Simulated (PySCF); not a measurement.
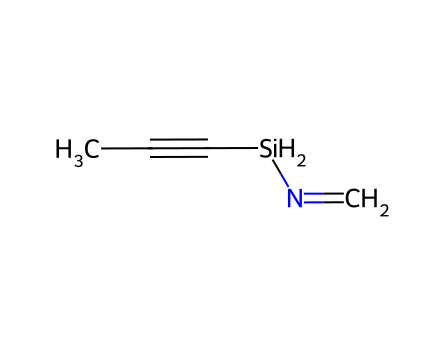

Skeletal drawing of a molecule.

Transcribe the drawing into SMILES.

C=N[SiH2]C#CC

What is the molecular formula?

C4H7NSi.

The parts below concern this one geometry. Atoms keep their numbers from picture to picture. The geometry was computed by an optimisation with PBE0-D3(BJ)/def2-SVP. No frequency run is at hand to confirm it as a minimum.

### Shape

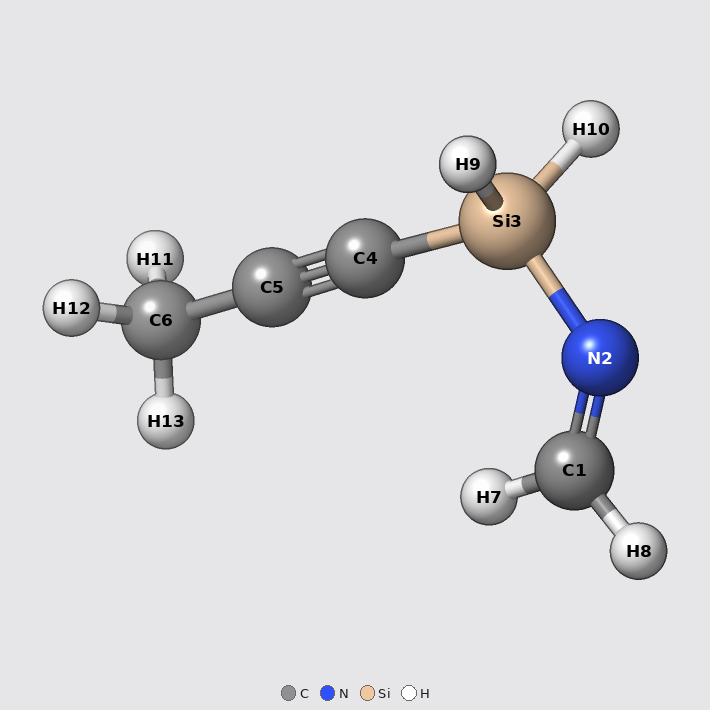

The atoms are numbered. No frequency run is at hand to confirm it as a minimum.

Which atoms are bonded, and how long are the bonds?

| bond | length (Å) | order |
| --- | --- | --- |
| C1–N2 | 1.262 | double |
| C1–H7 | 1.112 | single |
| C1–H8 | 1.106 | single |
| N2–Si3 | 1.755 | single |
| Si3–C4 | 1.833 | single |
| Si3–H9 | 1.489 | single |
| Si3–H10 | 1.489 | single |
| C4–C5 | 1.220 | triple |
| C5–C6 | 1.451 | single |
| C6–H11 | 1.101 | single |
| C6–H12 | 1.101 | single |
| C6–H13 | 1.101 | single |

### Spin–spin coupling

No frequency run is at hand to confirm it as a minimum. Properties computed with B3LYP/def2-TZVP indirect spin-spin coupling, non-relativistic, gas phase (PySCF 2.14.0). Isotopes: 13C, 1H, 15N, 29Si.

Give the spin–spin coupling constants of these pairs, with the number of bonds between them: C1/N2, N2/Si3, Si3/H10, C1/Si3, N2/H9, N2/H7, N2/C4, N2/H8, Si3/H7, Si3/C6.

| pair | bonds apart | J (Hz) |
| --- | --- | --- |
| C1, N2 | 1 | −5.3 |
| N2, Si3 | 1 | −8.6 |
| Si3, H10 | 1 | −201.0 |
| C1, Si3 | 2 | 4.6 |
| N2, H9 | 2 | −6.5 |
| N2, H7 | 2 | 3.4 |
| N2, C4 | 2 | 0.5 |
| N2, H8 | 2 | −11.7 |
| Si3, H7 | 3 | −15.6 |
| Si3, C6 | 3 | −1.7 |

### Charges

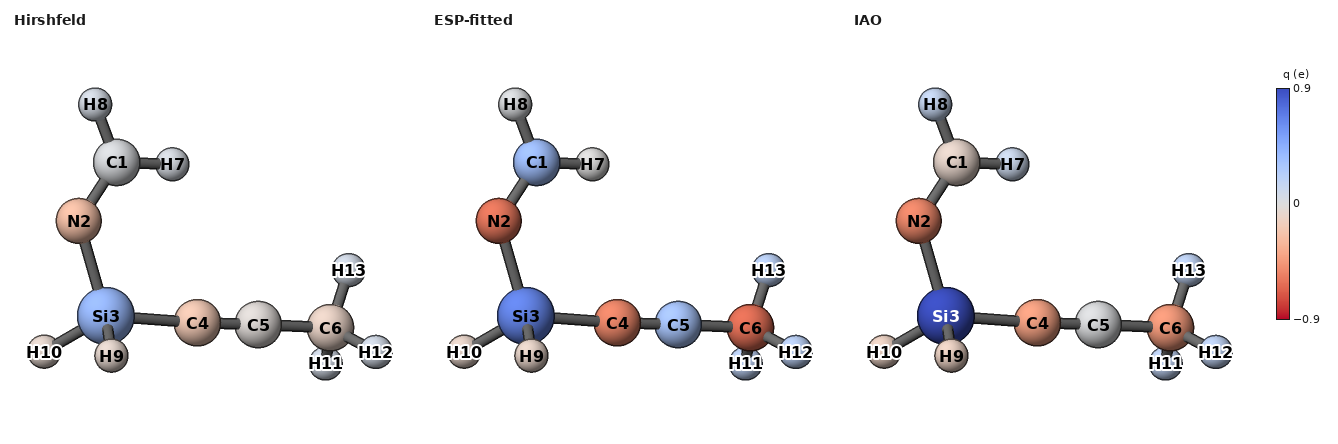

Atomic charges of one calculation by 3 schemes, on one colour scale. No frequency run is at hand to confirm it as a minimum. Computed with PBE0/aug-cc-pVDZ (PySCF 2.14.0).

On which atom do the schemes disagree most?

On Si3 (from 0.38 to 0.88 e); C6 (from −0.61 to −0.10 e).

List the charges (e), one line for each set of equivalent atoms. Atoms whose distances differ by more than 0.02 Å in this geometry are listed apart.

```csv
atom,Hirshfeld,ESP-fitted,IAO
C1,0.02,0.34,−0.08
N2,−0.24,−0.58,−0.52
Si3,0.38,0.64,0.88
C4,−0.19,−0.52,−0.40
C5,−0.02,0.30,0.01
C6,−0.10,−0.61,−0.44
H7,0.04,−0.01,0.11
H8,0.05,0.02,0.14
H9,−0.07,−0.09,−0.11
H10,−0.07,−0.09,−0.11
H11,0.07,0.20,0.18
H12,0.07,0.20,0.18
H13,0.07,0.20,0.18
```

### NMR shielding

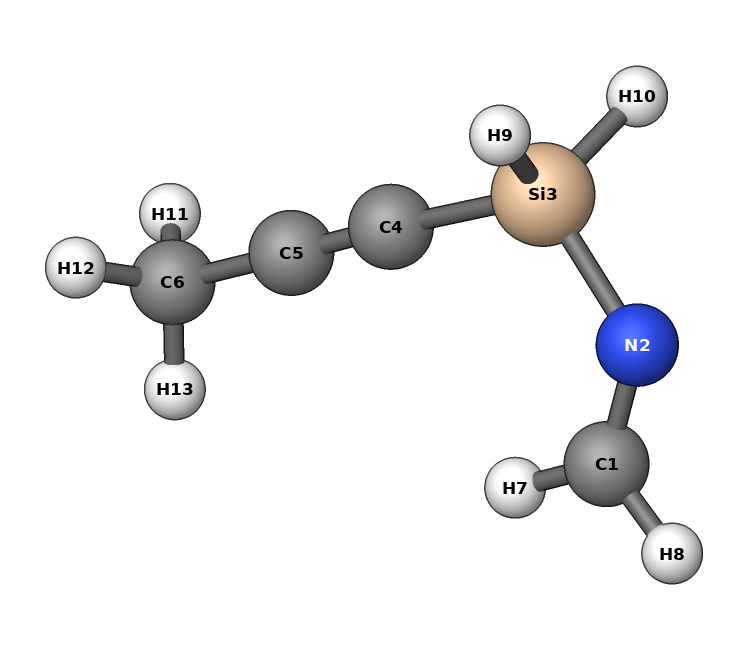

No frequency run is at hand to confirm it as a minimum. Properties computed with GIAO PBE0/pcSseg-0 NMR shielding, non-relativistic, gas phase (PySCF 2.14.0). Principal shieldings σ11 ≤ σ22 ≤ σ33, span Ω = σ33 − σ11, skew κ = 3(σiso − σ22)/Ω.

Give the shielding tensors of the Si atoms.

| atom | σ11 | σ22 | σ33 | σiso | Ω | κ |
| --- | --- | --- | --- | --- | --- | --- |
| Si3 | 374.5 | 427.1 | 503.3 | 435.0 | 128.7 | 0.18 |

Shieldings and span in ppm.

Wall times with 13 atoms in the input: PBE0/pcSseg-0 NMR shielding, 8.4 s; PBE0/aug-cc-pVDZ NMR shielding, 36 s; B3LYP/def2-TZVP indirect spin-spin coupling, 51 s; PBE0-D3(BJ)/def2-SVP geometry optimisation, 51 s. They ran on one thread of Intel Xeon Platinum 8259CL. Each time covers all that its run computed. The hosts were shared with other jobs.
